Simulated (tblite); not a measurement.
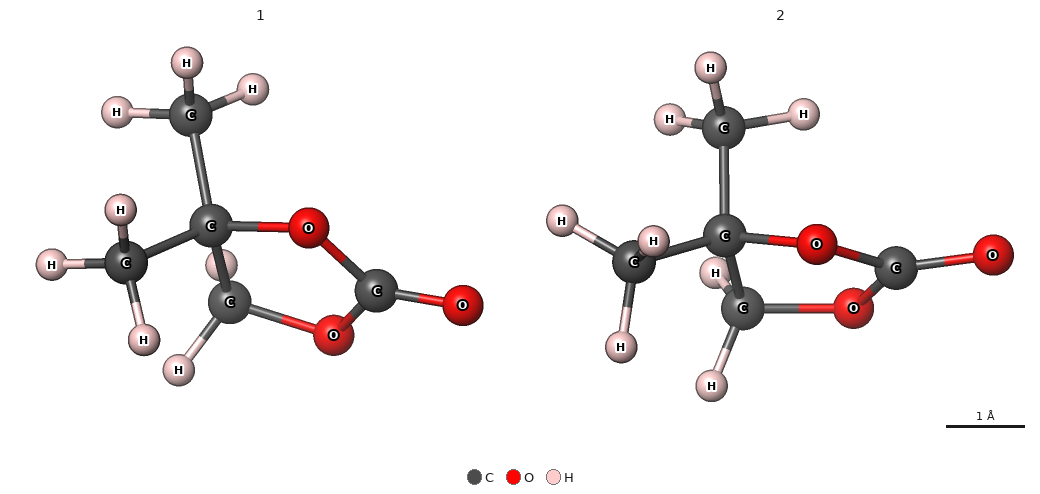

Two geometries of C₅H₈O₃, drawn at one scale. One is the start of a relaxation, the other its converged end. A ball-and-stick model, seen at a tilt.

The calculation used tblite 0.8.0, GFN2-xTB geometry optimisation, gas phase. 

> Which one is relaxed?

Structure 1 is the relaxed one. An O atom moves most after the best rigid fit: 0.71 Å. Largest moves by element: O 0.71 Å, H 0.67 Å, C 0.31 Å. Some distances before and after: C–O 1.275 → 1.186 Å, C–O 1.386 → 1.337 Å, C–C 1.504 → 1.550 Å, C–H 1.126 → 1.088 Å. Bond angles that change, for instance: C–O–C 105.4° → 111.4°, C–C–C 107.4° → 112.3°, C–C–H 114.6° → 110.0°. Among other motions, torsion angles change about C–O by about 30°, C–C by about 30°, C–C by about 25°. After 78 geometry steps the energy has fallen by 78.4 kJ/mol.

The GFN2-xTB geometry optimisation behind this (16 atoms in its input) took 0.43 s on one thread of Arm Neoverse V1, with a peak memory of 0.18 GiB. The host was shared with other jobs.
